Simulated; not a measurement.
## Electronic structure of ClH$_{3}$O$_{3}$Si in real space

Input

```
crystal:
  periodic: [false, false, false]
  atoms:
    - { symbol: Si, position_ang: [0.0, 0.0, 0.0] }
    - { symbol: Cl, position_ang: [0.0, 0.0, 2.13] }
    - { symbol: O, position_ang: [1.5842, 0.0, -0.5594] }
    - { symbol: H, position_ang: [1.9006, -0.9521, -0.6761] }
    - { symbol: O, position_ang: [-0.7913, 1.3709, -0.5594] }
    - { symbol: H, position_ang: [-1.7491, 1.1401, -0.7818] }
    - { symbol: O, position_ang: [-0.7913, -1.3709, -0.5594] }
    - { symbol: H, position_ang: [-1.2459, -1.8365, 0.2129] }
basis:
  gaussian: { orbitals: "6-31G" }
hamiltonian:
  xc: pbe0
  dispersion: d4
relax:
  f_tol: 0.02
  max_steps: 40
output:
  orbitals: {}
```

Launched as:

```sh
dft run input.yaml --threads 1 --pin off --max-ram 2048MiB --backend cpu --events-out ev --progress --plain --runs-dir out
```

The fields are those of the run's last geometry, not of the input's.

Computed with RKS PBE0-D4/6-31G.

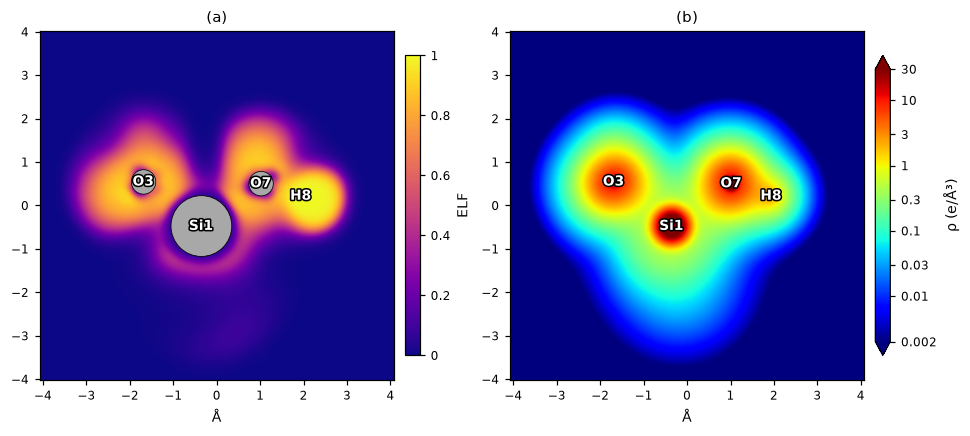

Figure 1. (a) electron localisation function; (b) total electron density on the plane of atoms Si1, O7 and H8. Grey discs cover the atomic cores in the ELF map.

Read the bonding off the picture.

Answer. The plane passes through Si, O and H nuclei. Si–O (1.68 Å): ρ is about 0.89 e/Å³ halfway; the ELF peaks at about 0.85 between the atoms; a shared but strongly polarised pair. O–H (0.97 Å): the density is about 3.5 e/Å³ at the midpoint; the ELF climbs to about 1 towards the hydrogen, as it does in any bond to H; an ordinary covalent bond to hydrogen. The ELF also peaks beside O3 and O7, away from the bonds: lone-pair regions.

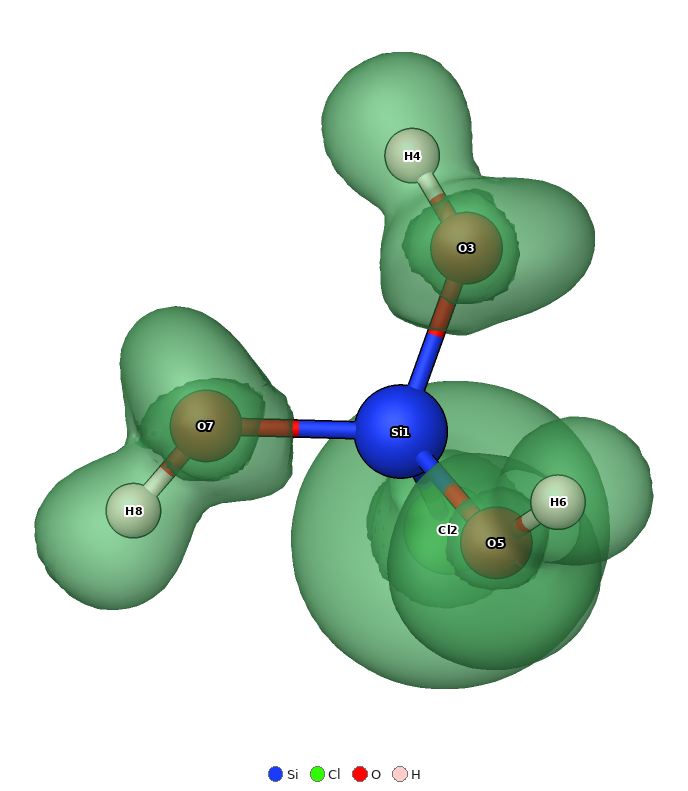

Figure 2. Isosurface of the electron localisation function at 0.75 (green), seen at a tilt. Core shells and regions of very low density are left out.

Where are the electrons localised?

Answer. The surface consists of one region on Cl in which the atom's valence shell and bonds are merged and three joined regions spread over several atoms (H, O), in which their bonds and any lone pairs are merged.


 Si–Cl (2.15 Å): the ELF peaks at about 0.80 between the atoms, as expected for a shared but strongly polarised pair.

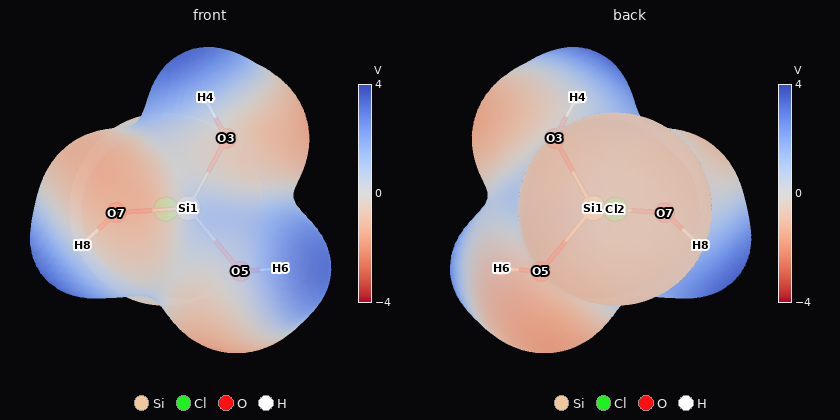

Figure 3. The molecular electrostatic potential painted on the density surface at 0.002 e/bohr³, seen from the front and from behind; the colour scale runs from red (negative) to blue (positive).

Describe the electrostatic potential map.

Answer. The most negative region (about −1.7 V, or −39 kcal/mol for a unit charge) lies over O5, the most positive (about +3.3 V, or +76 kcal/mol for a unit charge) over H4 and H8. O5 is a likely acceptor of a hydrogen bond.

The PBE0-D4/6-31G relaxation behind this (8 atoms in its input) took 46 s of wall time on one thread of Arm Neoverse V2, with a peak memory of 0.13 GiB. The host was shared, so the time is rough. The program was a development build.
